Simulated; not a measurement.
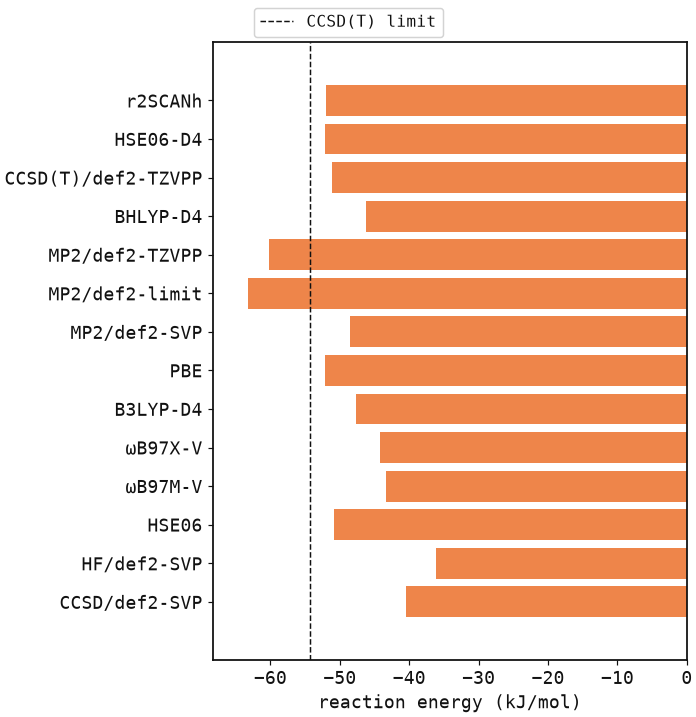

Electronic reaction energy of CH₄BFO (OBCF) + H₂Te ([TeH2]) → BH₃TeO (OB[TeH]) + CH₃F (CF) (SMILES in brackets) at several levels (functionals in def2-TZVPP unless a basis is named), isolated molecules at PBE0-D4 triple-zeta geometries, minima by their frequencies, no zero-point or thermal terms. The line is frozen-core CCSD(T) at the basis limit (MP2 extrapolated from triple and quadruple zeta, plus CCSD(T) less MP2 in a smaller set). No dispersion term is added to r2SCANh, PBE and HSE06. The distance of CCSD(T)/def2-TZVPP, MP2/def2-TZVPP, MP2/def2-SVP, HF/def2-SVP and CCSD/def2-SVP to the limit includes basis error. Core potentials past Kr.

**What do zero-point energy and temperature add?**

Zero-point change 12.1 kJ/mol; at 298.15 K and 1 bar the CCSD(T) limit plus thermal terms gives an enthalpy of reaction of −43.1 and a free energy of −42.5 kJ/mol (harmonic PBE0-D4 modes, ideal gas).

**Give the values.**

```tsv
level	kJ/mol	less CCSD(T) limit
r2SCANh	−52.0	2.2
HSE06-D4	−52.2	2.0
CCSD(T)/def2-TZVPP	−51.2	3.1
BHLYP-D4	−46.2	8.0
MP2/def2-TZVPP	−60.2	−5.9
MP2/def2-limit	−63.2	−9.0
MP2/def2-SVP	−48.5	5.7
PBE	−52.1	2.1
B3LYP-D4	−47.7	6.5
ωB97X-V	−44.2	10.0
ωB97M-V	−43.3	10.9
HSE06	−50.9	3.3
HF/def2-SVP	−36.2	18.0
CCSD/def2-SVP	−40.5	13.7
CCSD(T) limit	−54.2	0.0
```

Caveats: outer-core shells are correlated without core-valence functions, which makes the correlated values less sure; spin-orbit coupling is left out, and with Te it can shift these values; one conformer of each flexible molecule.
